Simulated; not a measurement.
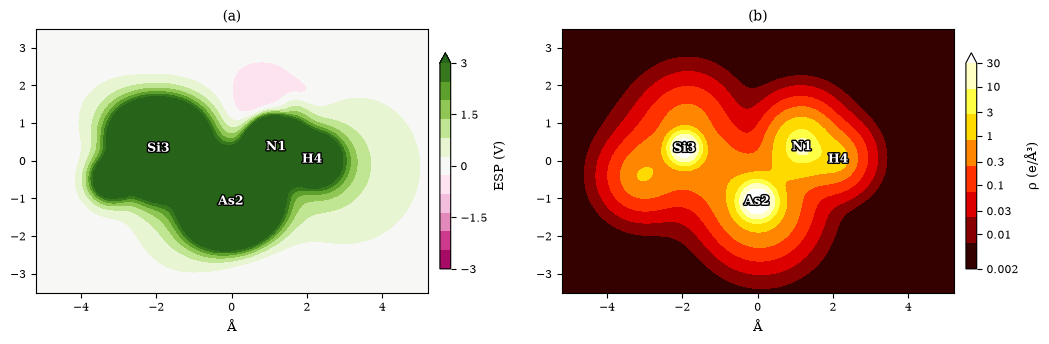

Figure 1: AsH$_{6}$NSi (SMILES N[AsH][SiH3]). (a) electrostatic potential; (b) electron density on the plane of atoms N1, As2 and Si3.

Level of theory: RKS B3LYP-D4/def2-SVP.

The calculation's input:

```
crystal:
  periodic: [false, false, false]
  atoms:
    - { symbol: "N", position_ang: [-1.0763, 0.8957, -0.7905] }
    - { symbol: As, position_ang: [0.7529, 0.6599, -0.7804] }
    - { symbol: Si, position_ang: [0.5348, -1.0872, 0.7178] }
    - { symbol: H, position_ang: [-1.4535, 0.2349, -1.4506] }
    - { symbol: H, position_ang: [-1.2834, 1.8633, -1.2673] }
    - { symbol: H, position_ang: [0.9637, 1.7232, 0.3641] }
    - { symbol: H, position_ang: [1.922, -1.4107, 1.2782] }
    - { symbol: H, position_ang: [0.0523, -2.2493, 0.0406] }
    - { symbol: H, position_ang: [-0.324, -0.6761, 1.871] }
basis:
  gaussian: { orbitals: def2-SVP }
hamiltonian:
  xc: b3lyp
  dispersion: d4
relax:
  f_tol: 0.015
  max_steps: 40
output:
  orbitals: {}
```

Command:

```sh
dft run input.yaml --threads 1 --pin off --max-ram 2048MiB --backend cpu --events-out ev --progress --plain --runs-dir out
```

The fields are those of the relaxed geometry.

Describe what can be read from this map.

Answer. The plane passes through N, As, Si and H nuclei. As–N (1.88 Å): ρ at the midpoint is about 0.95 e/Å³. Si–As (2.39 Å): ρ is about 0.64 e/Å³ halfway. N–H (1.02 Å): the density is about 2.8 e/Å³ at the midpoint. Outside the dense part of the molecule the potential is most negative (−0.7 V) near N1.

Time and hardware: the B3LYP-D4/def2-SVP relaxation behind this (9 atoms in its input) needed 90 s of wall time on one thread of Arm Neoverse V2, with a peak memory of 0.21 GiB. The host was shared, so the time is rough. The program was a development build.
